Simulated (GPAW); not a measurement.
# How Ba3TiO (model structure) absorbs and reflects light

Aim: the dielectric function of Ba3TiO (model structure), and the optical constants that follow from it. The structure is a model built here, which may or may not match a known phase. It was built so: All Sn replaced by Ti and Sr replaced by Ba in the Pm-3m structure of Sr3SnO. The cell given below was relaxed beforehand with the unnamed code.

Main program and level: GPAW 26.7.0; DFT, PBE, plane-wave PAW (GPAW data sets), scalar-relativistic, RPA, optical limit.

**1. The structure**

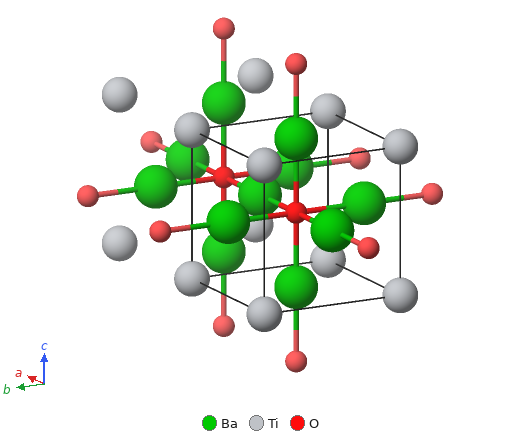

The starting structure, seen from a free direction (barium green, titanium light grey, oxygen red). 2×1×1 cells are drawn. Some periodic images of atoms are drawn too.

**2. Ground state**

The self-consistent density comes first; it also tells whether there is a gap, which decides the occupations and the need for a Drude term.

This step: DFT, PBE, plane-wave PAW (GPAW data sets), scalar-relativistic, ground state (GPAW 26.7.0).

gs.py reads:

```python
from ase import Atoms
from ase.dft.bandgap import bandgap
from gpaw import GPAW, PW, FermiDirac

atoms = Atoms(['Ba', 'Ba', 'Ba', 'Ti', 'O'],
              cell=[[5.47418198, 0.00000000, 0.00000000],
                    [0.00000000, 5.47418198, 0.00000000],
                    [0.00000000, 0.00000000, 5.47418198]],
              scaled_positions=[[0.50000000, 0.50000000, 1.00000000],
                                [0.50000000, 0.00000000, 0.50000000],
                                [1.00000000, 0.50000000, 0.50000000],
                                [0.00000000, 1.00000000, 0.00000000],
                                [0.50000000, 0.50000000, 0.50000000]],
              pbc=[True, True, True])
atoms.calc = GPAW(mode=PW(500), xc='PBE', kpts={'size': (4, 4, 4), 'gamma': True},
                  occupations=FermiDirac(0.05), maxiter=150, txt='gs.txt')
print('energy (eV)', atoms.get_potential_energy())
print('Fermi level (eV)', atoms.calc.get_fermi_level())
print('valence electrons', atoms.calc.get_number_of_electrons())
print('gap (eV)', bandgap(atoms.calc, output=None)[0])
print('direct gap (eV)', bandgap(atoms.calc, direct=True, output=None)[0])
atoms.calc.write('gs.gpw')
```

Run with:

```bash
> OMP_NUM_THREADS=1 python gs.py
```

Numbers of over 12 decimals in the logs are rounded to 6 here.

Log:

```text
__  _  _
 | _ |_)|_||  |
 |__||  | ||/\| - 26.7.0

Versions:
  Python: 3.12.14
  ASE:    3.29.0
  Numpy:  2.5.5
  Scipy:  1.18.1
  Libxc:  7.0.0

Input parameters:
  mode=PW(ecut=500.0),
  kpts=MonkhorstPack(size=(4, 4, 4), gamma=True),
  maxiter=150,
  occupations=Occupations(name='fermi-dirac', width=0.05, fixmagmom=False),
  xc=XC(name='PBE')

Diagonalizing LCAO Hamiltonian
Converting LCAO to pw mode
    .------------.
   /|            |
  / |            |
 *  |            |
 |  |            |
 | Ba    O       |
 |  |   Ba       |
 |  .------------.
 | /     Ba     /
 |/            /
 Ti-----------*

Atoms  # Å, Bohr magnetons
|   | symbol |        x |        y |        z |    initial magnetic moments |
| 0 |     Ba | 2.737091 | 2.737091 | 5.474182 | ( 0.0000,  0.0000,  0.0000) |
| 1 |     Ba | 2.737091 | 0.000000 | 2.737091 | ( 0.0000,  0.0000,  0.0000) |
| 2 |     Ba | 5.474182 | 2.737091 | 2.737091 | ( 0.0000,  0.0000,  0.0000) |
| 3 |     Ti | 0.000000 | 5.474182 | 0.000000 | ( 0.0000,  0.0000,  0.0000) |
| 4 |      O | 2.737091 | 2.737091 | 2.737091 | ( 0.0000,  0.0000,  0.0000) |

Unit cell  # Å
| periodic |        x |        y |        z |  lengths |    angles |
|      yes | 5.474182 | 0.000000 | 0.000000 | 5.474182 | 90.000000 |
|      yes | 0.000000 | 5.474182 | 0.000000 | 5.474182 | 90.000000 |
|      yes | 0.000000 | 0.000000 | 5.474182 | 5.474182 | 90.000000 |

Number of symmetries: 48
Symmetry operations  # r_c * U_cc + t_c -> r_c
|    | kind |            matrix            |
|  0 |  E   |  1, 0, 0,  0, 1, 0,  0, 0, 1 |
|  1 |  σ   |  1, 0, 0,  0, 1, 0,  0, 0,-1 |
|  2 |  σ   |  1, 0, 0,  0, 0, 1,  0, 1, 0 |
|  3 |  C4  |  1, 0, 0,  0, 0, 1,  0,-1, 0 |
|  4 |  C4  |  1, 0, 0,  0, 0,-1,  0, 1, 0 |
|  5 |  σ   |  1, 0, 0,  0, 0,-1,  0,-1, 0 |
|  6 |  σ   |  1, 0, 0,  0,-1, 0,  0, 0, 1 |
|  7 |  C2  |  1, 0, 0,  0,-1, 0,  0, 0,-1 |
|  8 |  σ   |  0, 1, 0,  1, 0, 0,  0, 0, 1 |
|  9 |  C2  |  0, 1, 0,  1, 0, 0,  0, 0,-1 |
| 10 |  C3  |  0, 1, 0,  0, 0, 1,  1, 0, 0 |
| 11 |  S6  |  0, 1, 0,  0, 0, 1, -1, 0, 0 |
| 12 |  S6  |  0, 1, 0,  0, 0,-1,  1, 0, 0 |
| 13 |  C3  |  0, 1, 0,  0, 0,-1, -1, 0, 0 |
| 14 |  C4  |  0, 1, 0, -1, 0, 0,  0, 0, 1 |
| 15 |  S4  |  0, 1, 0, -1, 0, 0,  0, 0,-1 |
| 16 |  C3  |  0, 0, 1,  1, 0, 0,  0, 1, 0 |
| 17 |  S6  |  0, 0, 1,  1, 0, 0,  0,-1, 0 |
| 18 |  σ   |  0, 0, 1,  0, 1, 0,  1, 0, 0 |
| 19 |  C4  |  0, 0, 1,  0, 1, 0, -1, 0, 0 |
| 20 |  C2  |  0, 0, 1,  0,-1, 0,  1, 0, 0 |
| 21 |  S4  |  0, 0, 1,  0,-1, 0, -1, 0, 0 |
| 22 |  S6  |  0, 0, 1, -1, 0, 0,  0, 1, 0 |
| 23 |  C3  |  0, 0, 1, -1, 0, 0,  0,-1, 0 |
| 24 |  S6  |  0, 0,-1,  1, 0, 0,  0, 1, 0 |
| 25 |  C3  |  0, 0,-1,  1, 0, 0,  0,-1, 0 |
| 26 |  C4  |  0, 0,-1,  0, 1, 0,  1, 0, 0 |
| 27 |  σ   |  0, 0,-1,  0, 1, 0, -1, 0, 0 |
| 28 |  S4  |  0, 0,-1,  0,-1, 0,  1, 0, 0 |
| 29 |  C2  |  0, 0,-1,  0,-1, 0, -1, 0, 0 |
| 30 |  C3  |  0, 0,-1, -1, 0, 0,  0, 1, 0 |
| 31 |  S6  |  0, 0,-1, -1, 0, 0,  0,-1, 0 |
| 32 |  C4  |  0,-1, 0,  1, 0, 0,  0, 0, 1 |
| 33 |  S4  |  0,-1, 0,  1, 0, 0,  0, 0,-1 |
| 34 |  S6  |  0,-1, 0,  0, 0, 1,  1, 0, 0 |
| 35 |  C3  |  0,-1, 0,  0, 0, 1, -1, 0, 0 |
| 36 |  C3  |  0,-1, 0,  0, 0,-1,  1, 0, 0 |
| 37 |  S6  |  0,-1, 0,  0, 0,-1, -1, 0, 0 |
| 38 |  σ   |  0,-1, 0, -1, 0, 0,  0, 0, 1 |
| 39 |  C2  |  0,-1, 0, -1, 0, 0,  0, 0,-1 |
| 40 |  σ   | -1, 0, 0,  0, 1, 0,  0, 0, 1 |
| 41 |  C2  | -1, 0, 0,  0, 1, 0,  0, 0,-1 |
| 42 |  C2  | -1, 0, 0,  0, 0, 1,  0, 1, 0 |
| 43 |  S4  | -1, 0, 0,  0, 0, 1,  0,-1, 0 |
| 44 |  S4  | -1, 0, 0,  0, 0,-1,  0, 1, 0 |
| 45 |  C2  | -1, 0, 0,  0, 0,-1,  0,-1, 0 |
| 46 |  C2  | -1, 0, 0,  0,-1, 0,  0, 0, 1 |
| 47 |  i   | -1, 0, 0,  0,-1, 0,  0, 0,-1 |

BZ-sampling:
  Number of BZ points: 64
  Number of IBZ points: 10

  Monkhorst-Pack size: [4, 4, 4]
  Monkhorst-Pack shift: [0.125, 0.125, 0.125]

K-points  # in reciprocal-cell coordinates
|   |                                coordinates |     weight |
| 0 | (  0.00000000,   0.00000000,   0.00000000) | 0.01562500 |
| 1 | (  0.25000000,   0.00000000,   0.00000000) | 0.09375000 |
| 2 | (  0.25000000,   0.25000000,   0.00000000) | 0.18750000 |
| 3 | (  0.25000000,   0.25000000,   0.25000000) | 0.12500000 |
| 4 | (  0.50000000,   0.00000000,   0.00000000) | 0.04687500 |
| 5 | (  0.50000000,   0.25000000,   0.00000000) | 0.18750000 |
| 6 | (  0.50000000,   0.25000000,   0.25000000) | 0.18750000 |
| 7 | (  0.50000000,   0.50000000,   0.00000000) | 0.04687500 |
| 8 | (  0.50000000,   0.50000000,   0.25000000) | 0.09375000 |
| 9 | (  0.50000000,   0.50000000,   0.50000000) | 0.01562500 |

Plane wave coefficients: 4224
Cutoff: 500.0 eV

Spin-components: 1 (collinear spins)
Bands:           32
Projectors:      29
Spin-degeneracy: 2
Datatype:        complex128

Parallelization:
  kpt:    1
  domain: 1
  band:   1

Density:
  Valence electrons: 48.0
  Components: 1
  Grid points: [30 30 30]
  Charge: 0.0  # |e|

Potential:
  Grid points: [30 30 30]

species:
  Ba:
    name:    Barium
    id:
    Z:       56.0
    valence: 10
    core:    46
    charge:  0.0  # [|e|]
    compensation charges:
      type: gauss
      rc: 0.37  # [Å]
      lmax: 2
    cutoffs:
      filter: 2.06  # [Å]
      core: 2.33  # [Å]
    projectors
    | kind |    occ | energy [eV] | rcut [Å] |
    |   5s |  2.000 |     -33.644 |    1.164 |
    |   6s |  2.000 |      -3.229 |    1.164 |
    |   5p |  6.000 |     -18.744 |    1.164 |
    |    p |        |       0.000 |    1.164 |
    |    d |        |       0.000 |    1.164 |
    |    d |        |      27.211 |    1.164 |

    Using partial waves for Ba as LCAO basis

  Ti:
    name:    Titanium
    id:
    Z:       22.0
    valence: 12
    core:    10
    charge:  0.0  # [|e|]
    compensation charges:
      type: gauss
      rc: 0.38  # [Å]
      lmax: 2
    cutoffs:
      filter: 2.23  # [Å]
      core: 1.02  # [Å]
    projectors
    | kind |    occ | energy [eV] | rcut [Å] |
    |   3s |  2.000 |     -62.623 |    1.270 |
    |   4s |  2.000 |      -4.466 |    1.270 |
    |   3p |  6.000 |     -38.862 |    1.058 |
    |   4p |  0.000 |      -1.466 |    1.058 |
    |   3d |  2.000 |      -4.258 |    1.058 |
    |    d |        |      22.953 |    1.058 |

    Using partial waves for Ti as LCAO basis

  O:
    name:    Oxygen
    id:
    Z:       8.0
    valence: 6
    core:    2
    charge:  0.0  # [|e|]
    compensation charges:
      type: gauss
      rc: 0.21  # [Å]
      lmax: 2
    cutoffs:
      filter: 1.17  # [Å]
      core: 0.83  # [Å]
    projectors
    | kind |    occ | energy [eV] | rcut [Å] |
    |   2s |  2.000 |     -23.961 |    0.688 |
    |   2p |  4.000 |      -9.029 |    0.598 |
    |    s |        |       3.251 |    0.688 |
    |    p |        |      18.182 |    0.598 |
    |    d |        |       0.000 |    0.619 |

    Using partial waves for O as LCAO basis

Reference energy: -689098.394116  # eV

eigensolver:
  PPCG
  Converge bands: occupied
  niter=2

density mixing:
  MSR1-Mixer
  Pratt-step length: 0.05
  Maximum mixing coefficient: 0.75
  Old densities: 10
  SVD Regularization: 0.005
  Good broyden scale: 1.0
  Trust region scale: 1.0
  Backstep threshold: 4.0
  History deletion threshold: 6.0
  Fourier metric: weight=20.0, sigma=0.015

occupation numbers:
  Fermi-Dirac:
    width: 0.0500  # eV

poisson solver:
  ecut: 4000.0  # eV

xc functional:
  name: PBE with 2 nearest neighbor stencil

convergence criteria:
- Maximum [total energy] change in last 3 cyles: 0.0005 eV / valence electron
- Maximum integral of absolute [dens]ity change: 0.0001 electrons / valence electron
- Maximum integral of absolute [eigenst]ate change: 4e-08 eV^2 / valence electron
maximum number of iterations: 150

SCF iterations
|iter     |      energy | eigst |  dens |
|iter:   1||  -21.260249 | +0.29 |       |
|iter:   2||  -20.873743 | -1.17 | -1.16 |
|iter:   3||  -19.787648 | -0.73 | -1.24 |
|iter:   4||  -19.586355 | -0.98 | -1.28 |
|iter:   5||  -19.389732 | -1.73 | -1.40 |
|iter:   6||  -19.352472 | -2.31 | -1.67 |
|iter:   7||  -19.350355 | -3.30 | -2.14 |
|iter:   8||  -19.351225c| -3.81 | -2.61 |
|iter:   9||  -19.351351c| -4.22 | -3.35 |
|iter:  10||  -19.351352c| -4.70 | -3.81 |
|iter:  11||  -19.351378c| -4.91 | -4.37c|
|iter:  12||  -19.351367c| -5.35 | -4.53c|
|iter:  13||  -19.351377c| -5.54 | -4.75c|
|iter:  14||  -19.351376c| -5.96 | -4.83c|
|iter:  15||  -19.351366c| -6.22 | -4.91c|
|iter:  16||  -19.351372c| -6.58 | -5.02c|
|iter:  17||  -19.351365c| -6.86 | -5.18c|
|iter:  18||  -19.351370c| -7.15 | -5.18c|
|iter:  19||  -19.351367c| -7.45c| -5.36c|

Converged in 19 steps
SCF loop duration: 72.103 s (3.795 s/step)
Energy contributions relative to reference atoms: (reference = -689098.394116)

Energy contributions:
  Kinetic:          15.507081
  Coulomb:          -5.477206
  Zero:             -0.235735
  External:          0.000000
  Xc:              -29.095663
  Entropy:          -0.099688
  Spinorbit:         0.000000
  ----------------------------
  Free energy:     -19.401211
  Extrapolated:    -19.351367

dipole moment: (-50.474627, -50.474627, -50.474627)  # |e|*Ang

Fermi level: 7.120
Eigenvalues  # (at kpt = [0.000, 0.000, 0.000])
| band index |      eig [eV] | occ [0-2] |
|          0 |       -50.289 |     2.000 |
|        ... |               |           |
|         18 |         5.056 |     2.000 |
|         19 |         5.056 |     2.000 |
|         20 |         5.056 |     2.000 |
|         21 |         6.159 |     2.000 |
|         22 |         6.159 |     2.000 |
|         23 |         6.672 |     2.000 |
|         24 |         6.672 |     2.000 |
|         25 |         6.672 |     2.000 |
|         26 |         8.589 |     0.000 |
|         27 |         9.148 |     0.000 |
|         28 |         9.148 |     0.000 |
|         29 |         9.915 |     0.000 |
|         30 |         9.915 |     0.000 |
|         31 |         9.915 |     0.000 |

No gap
No difference between direct/indirect transitions

--- standard output ---
energy (eV) -19.351367
Fermi level (eV) 7.120390
valence electrons 48.0
gap (eV) 0.0
direct gap (eV) 0.0
```

Elapsed: 76 s, on 1 thread of Arm Neoverse N1, shared host; peak memory 0.21 GiB.

This run has no spin polarisation, although Ti can carry a moment.

Numbers from this step:

* energy: -19.35 eV
* Fermi energy: 7.120 eV
* electrons: 48

There are states at the Fermi level within the smearing, so the occupations stay smeared and the carriers get a Drude term.

**3. Bands for the response**

The response needs many more empty bands than the density does.

This step: DFT, PBE, plane-wave PAW (GPAW data sets), scalar-relativistic, bands at fixed density (GPAW 26.7.0).

nscf.py reads:

```python
from ase.dft.bandgap import bandgap
from gpaw import GPAW, FermiDirac

calc = GPAW('gs.gpw').fixed_density(kpts={'size': (6, 6, 6), 'gamma': True}, nbands=54, convergence={'bands': 48},
                                    occupations=FermiDirac(0.05), txt='nscf.txt')
print('gap (eV)', bandgap(calc, output=None)[0])
print('direct gap (eV)', bandgap(calc, direct=True, output=None)[0])
calc.write('full.gpw', mode='all')
```

Run with:

```bash
> OMP_NUM_THREADS=1 python nscf.py
```

Log:

```text
Diagonalizing LCAO Hamiltonian
Converting LCAO to pw mode
convergence criteria:
- Maximum integral of absolute [eigenst]ate change: 4e-08 eV^2 / valence electron
maximum number of iterations: 150

SCF iterations
|iter     |      energy | eigst |  dens |
|iter:   1||             | +2.99 |       |
|iter:   2||             | +1.75 |       |
|iter:   3||             | +0.94 |       |
|iter:   4||             | -0.23 |       |
|iter:   5||             | -1.13 |       |
|iter:   6||             | -2.16 |       |
|iter:   7||             | -2.96 |       |
|iter:   8||             | -3.85 |       |
|iter:   9||             | -4.57 |       |
|iter:  10||             | -5.41 |       |
|iter:  11||             | -6.14 |       |
|iter:  12||             | -6.94 |       |
|iter:  13||             | -7.65c|       |
SCF steps: 13
  __  _  _
 | _ |_)|_||  |
 |__||  | ||/\| - 26.7.0

Versions:
  Python: 3.12.14
  ASE:    3.29.0
  Numpy:  2.5.5
  Scipy:  1.18.1
  Libxc:  7.0.0

Input parameters:
  mode=PW(ecut=500.0),
  convergence={'bands': 48},
  gpts=array([30, 30, 30]),
  kpts=MonkhorstPack(size=(6, 6, 6), gamma=True),
  maxiter=150,
  nbands=54,
  occupations=Occupations(name='fermi-dirac', width=0.05, fixmagmom=False),
  parallel={},
  xc=XC(name='PBE')

--- standard output ---
gap (eV) 0.0
direct gap (eV) 0.0
```

Wall time 2.8 min (1 thread); peak memory 0.29 GiB.

**4. Dielectric function, RPA**

Transitions between filled and empty bands, summed over the zone, give the optical response, so mesh, band count and broadening shape it.

The induced potential is part of this response.

This step: DFT, PBE, plane-wave PAW (GPAW data sets), scalar-relativistic, RPA, optical limit (GPAW 26.7.0).

df.py reads:

```python
from gpaw.response.df import DielectricFunction

df = DielectricFunction('full.gpw', frequencies={'type': 'nonlinear', 'domega0': 0.03, 'omega2': 8},
                        ecut=50,
                        eta=0.15,
                        nbands=48,
                        rate=0.05,
                        txt='df.txt')
for direction in ['x']:
    df.get_dielectric_function(xc='RPA', direction=direction, filename=f'df_{direction}.csv')
```

Run with:

```bash
> OMP_NUM_THREADS=1 python df.py
```

Log:

```text
Using integrator: PointIntegrator
NonLinearFrequencyDescriptor(from 0.000 to 67.765 eV, 502 points)
Nonperiodic BCs:  [False False False]
Using integrator: PointIntegrator
NonLinearFrequencyDescriptor(from 0.000 to 67.765 eV, 502 points)
Nonperiodic BCs:  [False False False]
Using integrator: PointIntegrator

Calculating chi0 body with:
    Ground state adapter containing:
    Number of spins: 1
    Number of kpoints: 216
    Number of irreducible kpoints: 20
    Number of completely occupied states: 21
    Number of partially occupied states: 29

    Linear response parametrization:
    q_c: [0.0, 0.0, 0.0]
    Number of frequency points: 502
    Planewave cutoff: 50.0
    Number of bands: 48
    Number of planewaves: 123
    Broadening (eta): 0.15

Integrating chi0 body.

Symmetries of q_c:
    Direct symmetries (Uq -> q): 48
    Indirect symmetries (TUq -> q): 0
In total 48 allowed symmetries.

20 groups of equivalent kpoints. 90.740741% reduction.

Integral kind: spectral function

Calculating chi0 optical extensions with:
    Ground state adapter containing:
    Number of spins: 1
    Number of kpoints: 216
    Number of irreducible kpoints: 20
    Number of completely occupied states: 21
    Number of partially occupied states: 29

    Linear response parametrization:
    Number of frequency points: 502
    Planewave cutoff: 50.0
    Number of bands: 48
    Number of planewaves: 123
    Broadening (eta): 0.15
Integrating chi0 head and wings.

Symmetries of q_c:
    Direct symmetries (Uq -> q): 48
    Indirect symmetries (TUq -> q): 0
In total 48 allowed symmetries.

20 groups of equivalent kpoints. 90.740741% reduction.

Integral kind: spectral function wings

Calculating drude chi0 with:
    Number of frequency points:502
    Plasma frequency decay rate: 0.05 eV

    Ground state adapter containing:
    Number of spins: 1
    Number of kpoints: 216
    Number of irreducible kpoints: 20
    Number of completely occupied states: 21
    Number of partially occupied states: 29

Symmetries of q_c:
    Direct symmetries (Uq -> q): 48
    Indirect symmetries (TUq -> q): 0
In total 48 allowed symmetries.

20 groups of equivalent kpoints. 90.740741% reduction.

Integral kind: intraband
Plasma frequency:
[[2.39+0.j 0.  -0.j 0.  +0.j]
 [0.  +0.j 2.39+0.j 0.  +0.j]
 [0.  +0.j 0.  +0.j 2.39+0.j]]
```

Run time: 49 s. Hardware: 1 thread; peak memory 0.66 GiB.

Sum at mesh points, not converged in k. Table of Im ε, E ∥ x by photon energy; read off at these points:

```csv
photon energy (eV),"Im ε, E ∥ x"
0.5,58.0
1.0,27.2
1.5,17.2
2.0,7.51
2.5,6.68
3.0,3.90
3.5,3.51
4.0,2.85
4.5,2.34
5.0,2.83
5.5,2.42
6.0,2.19
6.5,2.30
7.0,1.65
7.5,1.90
8.0,1.83
8.5,1.29
9.0,0.841
9.5,0.801
10.0,0.624
```

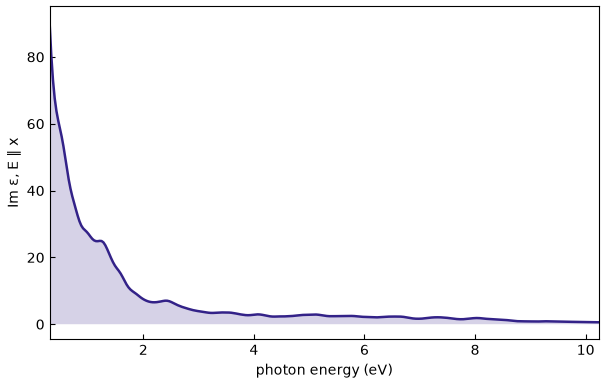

Im ε, E ∥ x against photon energy.

[end of part 1 of 2]

[Machine, clock and banner lines and Python warnings are left out of the logs.]

[Logs are printed without paths, hosts, clocks, repeated set-up lines and the standing remarks that a program may print on its own settings, such as how far it seeks lower states.]

[Hosts, paths, dates, database ids (printed as entryN), source tags and the programs' standing remarks are cut or masked in the printed files.]
